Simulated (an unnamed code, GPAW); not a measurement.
# A Sn chain with a Ti atom on top of one atom: relaxation, then transmission at several levels, part 2 of 4

Wanted: T(E) of a Sn chain with a Ti atom on top of one atom at a relaxed geometry in two programs, beside the unrelaxed structure.

GPAW 26.7.0 and the unnamed code; unnamed-code plane waves; relaxation of the junction with the lead ends held; PAW set soft_1 (the session's first sound run).

So far. Step 2 (Relaxing the atoms): The relaxation lowered the energy of the cell by 2.48 eV.

### Step 3. Plane-wave reference (PBE)

Plane waves give the reference curve, free of the bias of atom-centred orbitals.

This step: unnamed-code plane waves; Landauer transmission by layers, zero bias; PAW set soft_1 (unnamed code).

input.yaml

```yaml
crystal:
  lattice:
    - [9.0, 0.0, 0.0]
    - [0.0, 9.0, 0.0]
    - [0.0, 0.0, 35.75]
  atoms:
    - { symbol: Sn, position: [0.5, 0.5, 0.0384615385] }
    - { symbol: Sn, position: [0.5, 0.5, 0.1153846154] }
    - { symbol: Sn, position: [0.5, 0.5, 0.1923076923] }
    - { symbol: Sn, position: [0.5, 0.5, 0.2692307692] }
    - { symbol: Sn, position: [0.5230549084, 0.5177713405, 0.3537287188] }
    - { symbol: Sn, position: [0.5173240275, 0.5162883075, 0.4356325724] }
    - { symbol: Sn, position: [0.3646931942, 0.4099737566, 0.5096076486] }
    - { symbol: Ti, position: [0.6073311304, 0.5846551768, 0.505487099] }
    - { symbol: Sn, position: [0.5402487253, 0.5316398491, 0.5772086989] }
    - { symbol: Sn, position: [0.4230008519, 0.4553008913, 0.6517064685] }
    - { symbol: Sn, position: [0.5, 0.5, 0.7307692308] }
    - { symbol: Sn, position: [0.5, 0.5, 0.8076923077] }
    - { symbol: Sn, position: [0.5, 0.5, 0.8846153846] }
    - { symbol: Sn, position: [0.5, 0.5, 0.9615384615] }
kpoints:
  mp_grid: { grid: [1, 1, 2] }
hamiltonian:
  xc: pbe
  pseudopotentials: { kind: paw, paw: { folder: soft_1 } }
scf:
  occupations: { method: fermi_dirac, width: 0.1 }
output:
  transmission:
    leads: [[0, 1]]
    e_range: [-2, 2]
    de: 0.025
    kmesh: [1, 1]
    reduced_basis: true
  write_potential: true
  write_density: true
  volumetric_format: npy
```

Launch:

```console
> dft run input.yaml --threads 4 --pin off --max-ram 8192MiB --backend cpu --events-out ev --progress --plain --runs-dir out
```

Numbers of over 12 decimals in the logs are rounded to 6 here.

What it wrote:

```text
[...]
Crystal: 14 atoms, lattice volume = 2895.750 Å³
Basis set: ecut = 420 eV, 56539 PW (Γ)
Bands: 117, of which v1, the nominal top of the filled ones, is band 97 counted from 1 (96 counted from 0)
Symmetry: 1 space group operations
[...]
k-points: 2
[...]
SCF iter   1: F=—  HF=-80799.672003 eV  |F-HF|=—  |Δ(HF+E_count)|=         —  Δρ=2.40e-2  dr2=6.34e1  ethr=3.10e-3  ⟨swp⟩=6.0  Hψ=882  notcnv=0
[...]
SCF iter  11: F=-80796.769423 eV  HF=-80796.769423 eV  |F-HF|=8.28e-9  |Δ(HF+E_count)|=   5.05e-8  Δρ=1.22e-6  dr2=6.79e-8  ethr=5.15e-11  ⟨swp⟩=8.0  Hψ=916  notcnv=0
SCF 1 converged in 11 iterations: F = -80796.769423 eV  dr2 = 6.79e-8
[...]
transmission: 45 of 270 steps passed
transmission: 90 of 270 steps passed
[...]
transmission: 270 of 270 steps passed
WARN: The output density's exchange-correlation potential varies sharply where the density is thin. Do not read a vacuum level from v_tot or v_xc, or from such a field of the output density. On a cell that repeats whose density bears no net charge and no dipole along the vacuum's axis use v_es (v_loc + v_h of the components); under efield.dipole_correction with no amplitude use v_es + v_field, which holds any externa [...]
SCF converged after 11 iterations
Free energy (F): -80796.769423 eV
[...]
Internal energy: -80796.217991 eV  (E = F + TS)
E sigma→0 (E₀):  -80796.493707 eV
Entropy (-TS):   -0.551432 eV (-39.388 meV/atom)
Fermi energy:    -2.371701 eV
[...]
--- Band table (eV) ---
  k-point 0: bands = [... 93 lower, -2.7483, -2.7199, -2.4132, -2.3670, -2.3219, -2.1969, -2.0343, -1.9985, ... 16 higher]
  k-point 1: bands = [... 93 lower, -2.7907, -2.6474, -2.5819, -2.4990, -2.4590, -2.0774, -2.0216, -1.9209, ... 16 higher]
--- Transmission ---
  basis      : 717 plane waves across, 45 finite elements along
  points     : 1, standing for a mesh of 1 x 1
  filling    : by the input's occupations and mesh, since the crystals that have channels conduct as metals do. If one of these is a semiconductor, that mesh has misplaced its level
  energies   : 161 from -2.000000 to 2.000000 eV about the Fermi level, 0.025000 eV apart; the leads are filled to 0.000000 eV, and channels, transmission and decay are at 0.000000 eV
  crystal 0  : Sn1, at the sites [0, 1], period 2.7500 Å, over 22.00 Å; its Hamiltonian steps by up to 11.6 meV
    offset         : up to 0.0000 Å between an atom of the period and one for which it stands
    filled         : 7.2 meV over the level at which it is neutral
    channels       : 3.000000e0 a spin
    conductance    : 2.8697e14 S/m² at 300 K; may be off by some 0.0 % by where its bands' edges are placed, 0.0 % from the distance to neutral
  junction   : crystal 0 to crystal 0, 0.70 to 33.70 Å
    transmission   : 1.103970e0 a spin
    error estimate : 1.484791e-4 a spin from the reduction of the transverse basis, at the most 1.689421e-3 at -0.675000 eV
    conductance    : 1.0567e14 S/m² at 300 K (1.0567e14 on every other energy)
    error estimate : 0.0 % from the energy spacing and 0.0 % from band edges of the leads and from resonances (wavevectors taken as independent; lower de), 0.0 % from the reduction of the transverse basis, 3.5 % from the steps of its leads' Hamiltonians or their offsets (lay more layers), 1.1 % from the distance to neutral
    resistance     : 5.9788e-3 Ω µm² beyond half of each lead's own
```

It took 2.4 min on 4 threads of Arm Neoverse V1, shared host; peak memory 3.6 GiB.

Reading the cycles: dr2 is the Hartree energy of the density residual (eV), the measure of convergence; HF is the Harris–Foulkes estimate of the energy, which meets the free energy F at convergence.

This step gave:

```yaml
free_energy: -80796.7694 eV
lead_level: 0 eV from the Fermi level
transmission_at_the_fermi_level_one_spin: 1.104
open_channels_of_the_lead_at_the_fermi_level_one_spin: 3
step_of_the_potential_along_the_lead: 11.6 meV
offset_of_the_lead: 0 Å
filling_of_the_lead_less_its_bulk_value_in_size: 7.2 meV
conductance: 1.105 G₀
```

One spin. Table of transmission, zone mean by energy, zero at the Fermi level:

```
energy (eV)  transmission, zone mean
     -2.000                    0.146
     -1.800                    0.235
     -1.675                    0.268
     -1.600                    0.250
     -1.400                   0.0137
     -1.200                    0.163
     -1.000                    0.397
     -0.800                    0.819
     -0.625                     1.95
     -0.600                     1.82
     -0.400                    0.668
     -0.200                    0.786
      0.000                     1.10
      0.200                     1.43
      0.400                     1.67
      0.475                     1.79
      0.600                     1.75
      0.800                     2.17
      0.850                     2.24
      1.000                     1.75
      1.200                    0.734
      1.400                    0.628
      1.600                    0.688
      1.800                    0.719
      2.000                     1.13
```

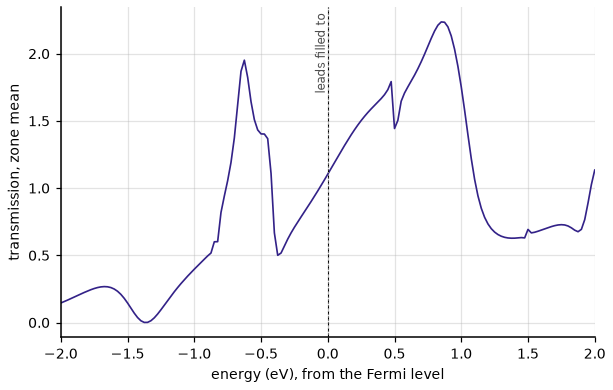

Transmission, zone mean against energy.

One spin. Open channels, zone mean against energy, zero at the Fermi level:

```
energy (eV)  open channels, zone mean
    -2.0000                         1
    -1.7500                         1
    -1.5000                         1
    -1.2500                         1
    -1.0000                         1
    -0.7500                         3
    -0.5000                         3
    -0.2500                         3
     0.0000                         3
     0.2500                         3
     0.5000                         3
     0.7500                         3
     1.0000                         3
     1.2500                         3
     1.5000                         3
     1.7500                         3
     2.0000                         3
```

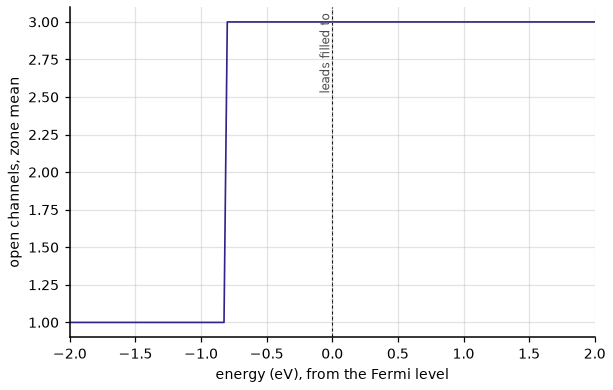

Open channels, zone mean against energy.

Crystal 0, spin -, k parallel (0, 0); distinct values, listed up to 1.5 1/Å. The Im kz of the slowest decaying states by energy, zero at the Fermi level:

```
energy (eV)  decay 1 (Å⁻¹)  decay 2 (Å⁻¹)  decay 3 (Å⁻¹)  decay 4 (Å⁻¹)
     -2.000          0.514          0.514           1.19           1.31
     -1.500          0.392          0.392           1.13           1.26
     -1.000          0.201          0.201           1.07           1.20
     -0.500           1.01           1.14           1.23           1.23
      0.000          0.940           1.08           1.18           1.19
      0.500          0.866           1.02           1.13           1.13
      1.000          0.784          0.954           1.07           1.08
      1.500          0.693          0.882           1.00           1.02
      2.000          0.588          0.803          0.934          0.957
```

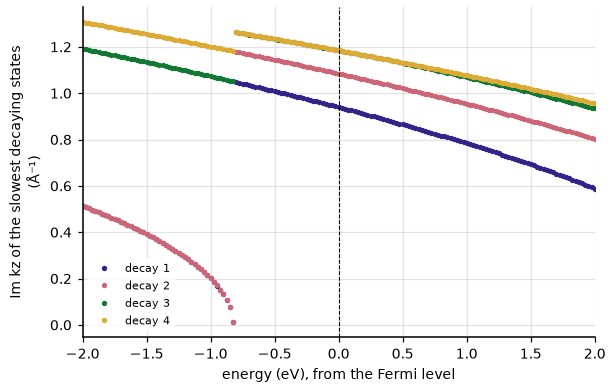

Im kz of the slowest decaying states against energy.

Crystal 0, spin -, k parallel (0, 0). Re kz of states that move upwards against energy, zero at the Fermi level:

```
energy (eV)  channel 1 (Å⁻¹)  channel 2 (Å⁻¹)  channel 3 (Å⁻¹)
     -2.000            -1.06                -                -
     -1.800            -1.04                -                -
     -1.600            -1.02                -                -
     -1.400            -1.00                -                -
     -1.200           -0.982                -                -
     -1.000           -0.964                -                -
     -0.800           -0.947           0.0749           0.0753
     -0.600           -0.929            0.229            0.229
     -0.400           -0.912            0.315            0.315
     -0.200           -0.895            0.383            0.384
      0.000           -0.879            0.442            0.442
      0.200           -0.862            0.494            0.494
      0.400           -0.846            0.542            0.542
      0.600           -0.830            0.586            0.586
      0.800           -0.814            0.628            0.628
      1.000           -0.798            0.668            0.668
      1.200           -0.783            0.706            0.706
      1.400           -0.767            0.743            0.743
      1.600           -0.752            0.779            0.779
      1.800           -0.737            0.815            0.815
      2.000           -0.722            0.850            0.850
```

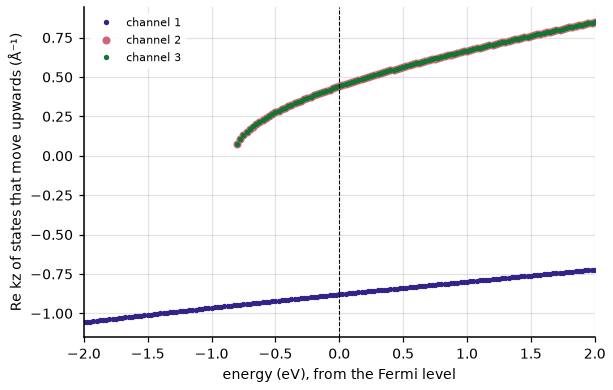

Re kz of states that move upwards, plotted against energy.

The electrostatic potential energy of an electron (with the applied field's), less the Fermi level, planar mean oscillates, so the rows of the table below give means over windows of 2.83 Å about each position, cut where the curve ends. Its maxima inside the range that stand out by 2 % of the span (Å: eV): 2.7: 4.11, 5.5: 4.11, 8.2: 4.10, 11.2: 4.06, 14.2: 3.97, 16.7: 3.42, 19.5: 3.38, 21.9: 3.75, 24.7: 3.98, 27.6: 4.08, 30.2: 4.11, 33.1: 4.11. Its minima: 1.8: 2.99, 4.5: 2.97, 6.6: 2.98, 10.0: 2.88, 13.0: 2.72, 15.9: 2.70, 18.0: 0.628, 20.3: 2.69, 22.9: 2.68, 25.8: 2.86, 28.5: 2.98, 31.3: 2.97, 34.7: 2.99.

Table of electrostatic potential energy of an electron (with the applied field's), less the Fermi level, planar mean by z; means over each step:

```
z (Å)  electrostatic potential energy of an electron (with the applied field's), less the Fermi level, planar mean (eV)
 1.42                                                                                                              3.47
 4.25                                                                                                              3.45
 7.08                                                                                                              3.46
 9.91                                                                                                              3.38
12.73                                                                                                              3.24
15.57                                                                                                              3.15
18.39                                                                                                              1.94
21.23                                                                                                              3.11
24.05                                                                                                              3.25
26.88                                                                                                              3.36
29.71                                                                                                              3.43
32.55                                                                                                              3.42
35.38                                                                                                              3.28
```

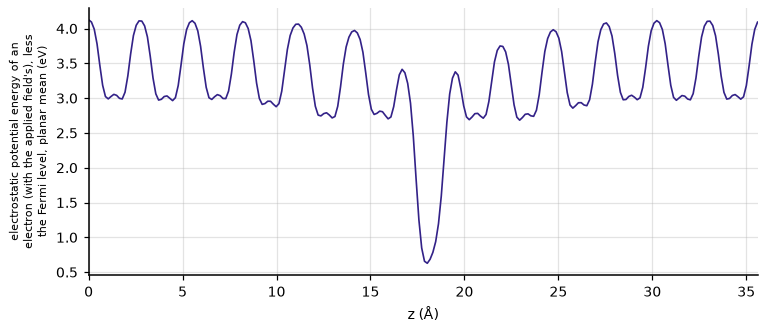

Electrostatic potential energy of an electron (with the applied field's), less the Fermi level, planar mean against z.

The valence density, planar mean oscillates, so the rows of the table below give means over windows of 2.83 Å about each position, cut where the curve ends. Its maxima inside the range that stand out by 2 % of the span (Å: e/Å³): 1.3: 0.154, 4.2: 0.153, 6.9: 0.154, 9.7: 0.153, 12.7: 0.154, 15.6: 0.154, 18.2: 0.289, 20.7: 0.153, 23.2: 0.153, 26.1: 0.153, 28.9: 0.154, 31.6: 0.154, 34.4: 0.154. Its minima: 2.7: 0.0163, 5.5: 0.0162, 8.2: 0.0165, 11.2: 0.0120, 14.2: 0.0137, 16.8: 0.0253, 19.5: 0.0287, 22.0: 0.0172, 24.7: 0.0149, 27.6: 0.0165, 30.2: 0.0162, 33.1: 0.0162.

Table of valence density, planar mean by z; means over each step:

```
z (Å)  valence density, planar mean (e/Å³)
 1.42                               0.0616
 4.25                               0.0615
 7.08                               0.0617
 9.91                               0.0605
12.73                               0.0602
15.57                               0.0637
18.39                                0.113
21.23                               0.0641
24.05                               0.0612
26.88                               0.0626
29.71                               0.0629
32.55                               0.0634
35.38                               0.0840
```

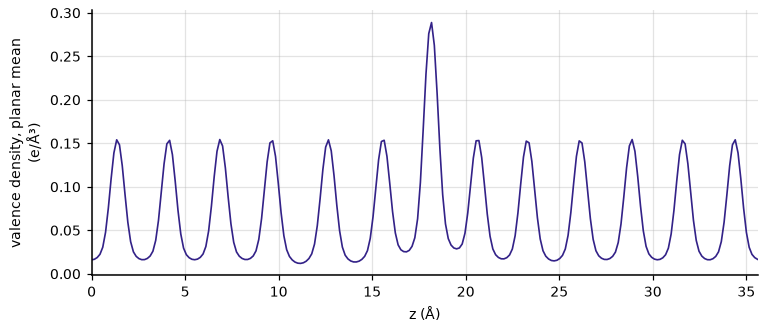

Valence density, planar mean against z.

T at the Fermi level is 1.10 of 3 open channels a spin.

[end of part 2 of 4]

[Logs are printed without paths, hosts, clocks, repeated set-up lines and the standing remarks that a program may print on its own settings, such as how far it seeks lower states.]

[Hosts, paths, dates, database ids (printed as entryN), source tags and the programs' standing remarks are cut or masked in the printed files.]
